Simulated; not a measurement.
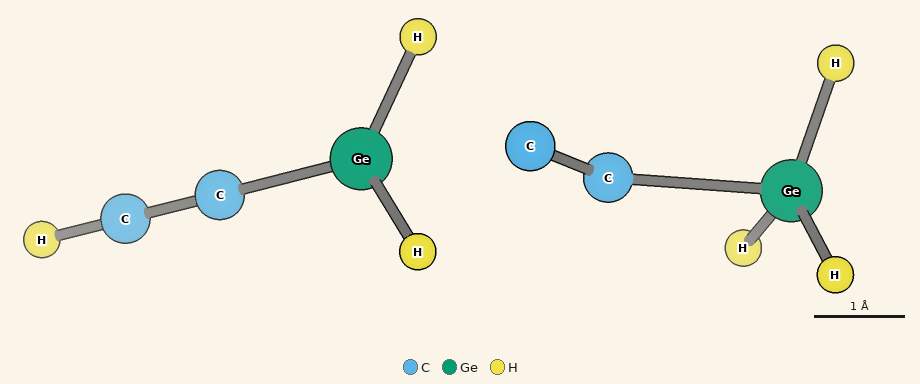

Two geometries of C2H3Ge (charge +1), drawn at one scale. One is the start of a relaxation, the other its converged end. The picture is a ball-and-stick view, seen at a tilt.

These are results of RKS PBE0-D4/def2-TZVP, not measurements. Set-up: force threshold 0.005 eV/Å; at most 200 steps.

> Which one is relaxed?

The left one is the relaxed one. The largest move after the best rigid fit is that of an H atom, 2.69 Å. Largest moves by element: H 2.69 Å, C 2.06 Å, Ge 0.88 Å. Some distances before and after: Ge–H 1.533 → 4.099 Å, C–Ge 3.110 → 1.816 Å, C–H 2.316 → 1.073 Å, C–Ge 2.061 → 3.027 Å. New bonds form: C–Ge (3.11 → 1.82 Å), C–H (2.32 → 1.07 Å). Bonds break: C–Ge (2.06 → 3.03 Å), Ge–H (1.53 → 4.10 Å). After 28 accepted moves (29 points after the start) the energy has fallen by 6.716 eV. Largest force component: 6.6 eV/Å at the start, 0.0044 eV/Å at the end. The line search rejected the trial step at point 23 of the run, counted from 0.

Run time: the PBE0-D4/def2-TZVP relaxation behind this (6 atoms in its input) took 57 s of wall time on 2 threads of Intel Xeon 6975P-C. The command was `dft run in.yaml --threads 2 --pin off --events-out ev --progress --plain --max-ram 4352MiB`. The host was shared with other jobs. The program was a development build.
